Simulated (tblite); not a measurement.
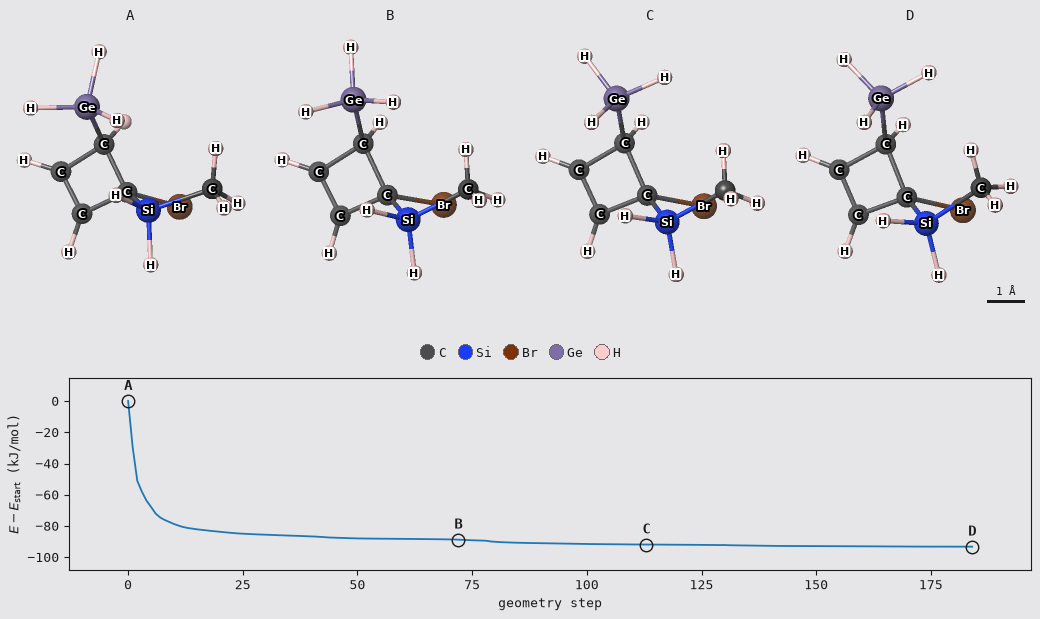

Frames of a relaxation of C$_{5}$H$_{11}$BrGeSi, marked on the history of the run. The picture is a ball-and-stick view, seen from a free direction.

These are results of tblite 0.8.0, GFN2-xTB geometry optimisation, gas phase, not measurements. 

**Describe the path.**

An H atom moves most after the best rigid fit: 1.88 Å. Largest moves by element: H 1.88 Å, Ge 0.46 Å, C 0.39 Å, Si 0.36 Å, Br 0.13 Å. Near-neighbour distances that change, for instance: Ge–Si 3.279 → 3.624 Å, C–C 1.450 → 1.553 Å, Ge–H 1.572 → 1.497 Å, C–C 1.429 → 1.488 Å. Bond angles that change, for instance: C–Si–H 114.8° → 107.3°, C–C–Ge 109.4° → 116.8°, C–Si–H 105.9° → 111.7°. Among other motions, torsion angles change about C–Ge by about 65°. After 184 geometry steps the energy has fallen by 93.3 kJ/mol. Cost: 2 s on 1 thread of Arm Neoverse V1, on a shared host. From step 0 to 72: an H atom moves most (0.71 Å), energy −88.8 kJ/mol. From step 72 to 113: an H atom moves most (0.93 Å), energy −3.15 kJ/mol. From step 113 to 184: an H atom moves most (0.54 Å), energy −1.36 kJ/mol.
